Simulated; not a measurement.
# Run report: CsC2, geometry relaxation (part 1 of 4)

- system: CsC2 (Fm-3m, 3 atoms in the cell)
- method: DFT PBE, scalar-relativistic, plane waves, PAW, spin-polarised

The structure was made by a generator, so it may or may not be a known phase. Figures and captions count atoms from 1; the log counts them from 0 in places.

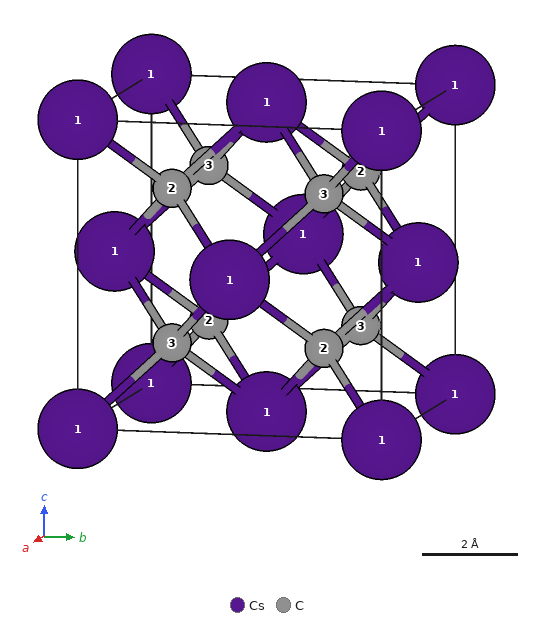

Figure 1. The structure as given in the input (ball-and-stick view of the cell 4 times as large as that of the calculation, set on its symmetry axes, seen slightly off an axis; atoms are numbered from 1 in the order of the input). An atom can appear more than once, as a periodic image. Near neighbours in the periodic cell (some may lie outside the picture): Cs has 8 C at 2.87 Å; C has 4 Cs at 2.87 Å.

Input file:
```yaml
crystal:
  lattice:
    - [0.0, 3.30827214, 3.30827214]
    - [3.30827214, 0.0, 3.30827214]
    - [3.30827214, 3.30827214, 0.0]
  atoms:
    - { symbol: Cs, position: [0.0, 0.0, 0.0] }
    - { symbol: C, position: [0.25, 0.25, 0.25], spin: 1.0 }
    - { symbol: C, position: [0.75, 0.75, 0.75], spin: 1.0 }
basis:
  ecutwfc: 420
kpoints:
  mp_grid: { grid: [4, 4, 4] }
hamiltonian:
  xc: pbe
scf:
  occupations: { method: gaussian, width: 0.1 }
  lower_state_search: "off"
output:
  forces: true
  stress: true
  eigenvalues: true
  populations: true
magnetization:
  spin_polarized: true
relax:
  adjacent_minimum: "off"
  f_tol: 0.04
  max_steps: 70
  cell: { stress_tol: 0.4 }
```

Launched with:
```bash
dft run input.yaml --threads 1 --pin off --max-ram 2560MiB --backend cpu --events-out ev --progress --plain --runs-dir out
```

Output:
```
Engine: dft, aarch64-unknown-linux-gnu
Pseudopotentials: kind: paw
Pseudopotential: Cs, paw, valence charge 9, recommended cutoff 420 eV (normal), Cs.paw
Pseudopotential: C, paw, valence charge 4, recommended cutoff 420 eV (normal), C.paw
Functional definition: PBE
  parameter kappa = 0.804
  parameter beta = 0.06672455060314922
  exchange = pbe_x(kappa = kappa, mu = beta*pi^2/3)
  correlation = pbe_c(beta = beta)
Crystal: 3 atoms, lattice volume = 72.416 Å³
Basis set: ecut = 420 eV, 1411 PW (Γ), exchange–correlation on 64×64×64 points (8 copies of the dense FFT grid, shifted against one another)
Bands: 14, of which v1, the nominal top of the filled ones, is band 9 counted from 1 (8 counted from 0)
Symmetry: 48 space group operations
Space group: Fm-3m (ITA 225), of the structure as read, at distance tolerance 4.2e-5 Å
Magnetic group: BNS 225.116 (UNI 1618), of the structure as read, at distance tolerance 4.2e-5 Å
k-points: 8 of 64
Non-local potential: Cs, projectors of the file, l = 0: 3, l = 1: 2, l = 2: 2, l = 3: 2
Non-local potential: C, projectors of the file, l = 0: 2, l = 1: 2, l = 2: 1
PAW form: soft (Blöchl's): semilocal exchange-correlation on the pseudo side does not see the compensation charge
PAW one-centre angular grid: Cs, 194 points (default); XC on 64 Gauss nodes
PAW one-centre angular grid: C, 110 points (default); XC on 64 Gauss nodes
Initial density: superposition of atomic densities (chi_scale 0.1, normalization cell, long waves kept (reshape's long-wave potential 0.00 eV rms))
Starting moments: Σ|m| = 2 μB on 2 of 3 sites
Initial wavefunctions: pseudopotential atomic-orbital guess
Functional: x = pbe(κ = 0.804, μ = 0.2195149727645171), c = pbe(β = 0.06672455060314922)
iter 1 solved again at ethr=3.01e-3 eV; its pass at ethr=3.10e-3 eV (dr2=5.12e-1 eV) is discarded
```

Run time: the PBE cell relaxation behind this (3 atoms in its input) took 47 s (wall time) on one thread of Arm Neoverse N1, with a peak memory of 0.37 GiB. The host was shared, so the time is rough. The program was a development build.
